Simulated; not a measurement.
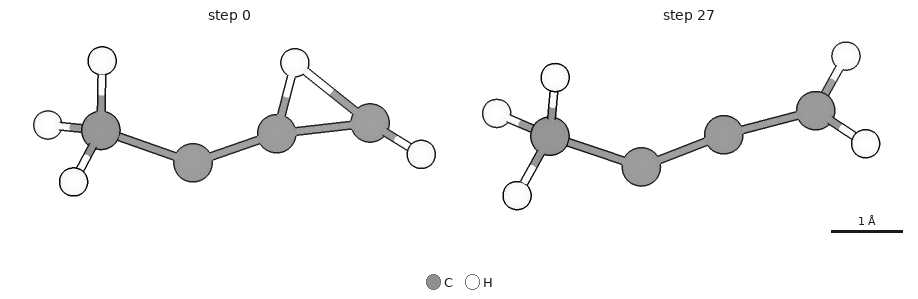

The structure of C₄H₅ (charge −1) before (left) and after (right) a relaxation, at one scale.

Style: ball-and-stick. Shown face on.

The run was meant to prepare an end point of a later path (hydrogen shift) calculation, from a guessed geometry; whether the relaxed structure still is that end point isn't judged here.

Method: RKS CAM-B3LYP-D4/STO-3G.

The input:
```yaml
crystal:
  periodic: [false, false, false]
  atoms:
    - { symbol: C, position_ang: [-0.09302, 1.89255, -1.01363] }
    - { symbol: C, position_ang: [-0.15527, 0.70479, -0.39335] }
    - { symbol: C, position_ang: [-0.53935, -0.37017, 0.12842] }
    - { symbol: C, position_ang: [0.11786, -1.5132, 0.81751] }
    - { symbol: H, position_ang: [0.01538, 1.97982, -2.09503] }
    - { symbol: H, position_ang: [0.84458, 1.10755, -0.23153] }
    - { symbol: H, position_ang: [1.20717, -1.39692, 1.00425] }
    - { symbol: H, position_ang: [-0.00525, -2.43572, 0.23058] }
    - { symbol: H, position_ang: [-0.35227, -1.6966, 1.79622] }
total_charge: -1
basis:
  gaussian: { orbitals: STO-3G }
hamiltonian:
  xc: cam_b3lyp
  dispersion: d4
relax:
  f_tol: 0.02
  max_steps: 50
```

Launched with:
```bash
dft run input.yaml --threads 1 --pin off --max-ram 2048MiB --backend cpu --events-out ev --progress --plain --runs-dir out
```

**Summarise the run.**

The energy falls by 502.2 kJ/mol in 25 accepted moves (27 points after the start). Largest force component: 5.1 eV/Å at the start, 0.016 eV/Å at the end. The line search rejected the trial steps at points 12, 16 of the run, counted from 0. H6 moves most after the best rigid fit: 1.56 Å. Largest moves by element: H 1.56 Å, C 0.38 Å. Near-neighbour distances that change, for instance: C2–H6 1.090 → 2.141 Å, C1–H6 1.452 → 1.090 Å, C3–C4 1.488 → 1.526 Å, C2–C3 1.255 → 1.266 Å. Bonds break: C2–H6 (1.09 → 2.14 Å). Among the angles between lasting bonds that change: C2–C3–C4 135.7° → 128.0°, C1–C2–C3 164.8° → 170.8°. Cost: 15 s on 1 thread of AMD EPYC 9R45 96-Core Processor (Zen 5) (shared host), peak memory 0.11 GiB.

Limits of the set-up: STO-3G is a minimal basis, so the numbers are rough.
